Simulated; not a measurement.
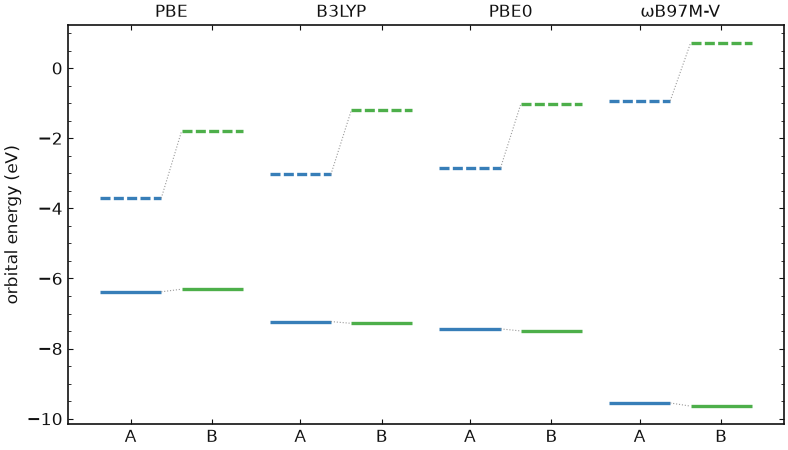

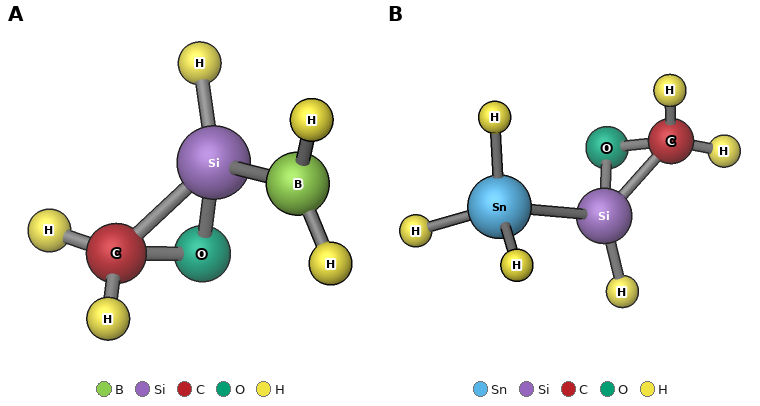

One change: A, CH₅BOSi (SMILES B[Si@@H]1CO1), becomes B, CH₆OSiSn (SMILES [SnH3][Si@@H]1CO1). BH₂ on Si is replaced by SnH₃. HOMO (solid) and LUMO (dashed) computed in def2-TZVPP at PBE0-D4/def2-TZVP geometries, both minima by their frequencies, gas phase. Empty levels above zero depend strongly on the basis.

**What does the change do to HOMO and LUMO?**

PBE: the HOMO rises by 0.07 eV, the LUMO rises by 1.92 eV, and the separation goes from 2.67 to 4.51 eV. B3LYP: the HOMO falls by 0.05 eV, the LUMO rises by 1.83 eV, and the separation goes from 4.20 to 6.07 eV. PBE0: the HOMO falls by 0.06 eV, the LUMO rises by 1.83 eV, and the separation goes from 4.60 to 6.48 eV. ωB97M-V: the HOMO falls by 0.09 eV, the LUMO rises by 1.65 eV, and the separation goes from 8.62 to 10.36 eV.

**Do the functionals agree on the effect?**

They agree on the larger shifts, and differ in sign only where the shift is under 0.1 eV; the HOMO shift lies between −0.09 and 0.07 eV and the LUMO shift between 1.65 and 1.92 eV, while the separations themselves differ by up to 6.0 eV between functionals.

Caveats: core potentials past krypton; spin-orbit coupling is left out, and with Sn it can shift these values.
